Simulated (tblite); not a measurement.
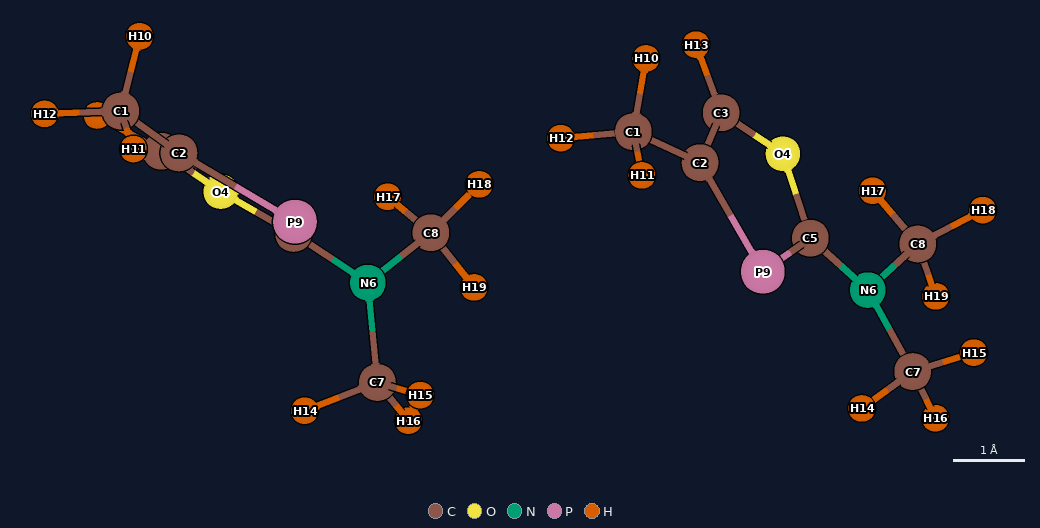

Two geometries of C$_{6}$H$_{10}$NOP, drawn at one scale. One is the start of a relaxation, the other its converged end. The picture is a ball-and-stick view, seen from a free direction.

The calculation used GFN2-xTB geometry optimisation, gas phase (tblite). 

> Which one is relaxed?

The right one is the relaxed one. The atom that moves furthest after the best rigid fit is H13 (1.51 Å). By element the largest moves are H 1.51 Å, P 1.04 Å, O 0.80 Å, C 0.79 Å, N 0.30 Å. Among the contacts that change: C5–P9 1.882 → 1.734 Å, C2–P9 1.914 → 1.785 Å, O4–C5 1.221 → 1.340 Å, C3–O4 1.259 → 1.355 Å. Among the angles between lasting bonds that change: O4–C5–N6 140.7° → 116.9°, C3–O4–C5 131.2° → 110.8°, O4–C5–P9 100.6° → 115.6°. Among other motions, torsion angles change about C1–C2 by about 40°. After 122 geometry steps the energy has fallen by 2.564 eV.

Time and hardware: the GFN2-xTB geometry optimisation behind this (19 atoms in its input) took 0.97 s of wall time on one thread of Arm Neoverse V1, with a peak memory of 0.18 GiB. The host was shared with other jobs, which can slow a run.
